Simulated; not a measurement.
# Simulated scanning tunnelling microscopy of Pd(332)

Constant-current images of Pd(332), simulated with PBE, 22 × 6 k-points in the plane, at a sample bias of −1.2 V and +1.2 V. Heights count from the topmost atom.

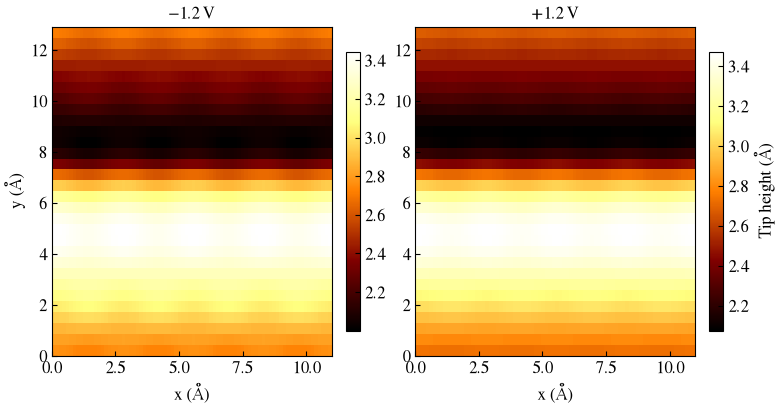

At −1.2 V, where electrons tunnel out of filled states of the sample, the tip stands highest along rows of Pd atoms, the edges of this face's steps, and its height varies by 1.44 Å. At +1.2 V, where electrons tunnel into empty states of the sample, the tip stands highest along rows of Pd atoms, the edges of this face's steps, and its height varies by 1.40 Å. Both polarities show the maximum at the same kind of site. The images rest on the density of states at the tip's centre (Tersoff–Hamann), without a real tip's shape or forces.

Measured cost: 7 min on 4 threads of Intel Xeon Platinum 8488C (Sapphire Rapids), shared host (SCF and DOS, PBE, Pd, 22 atoms, k-mesh 22×6×1, cutoff 420 eV).
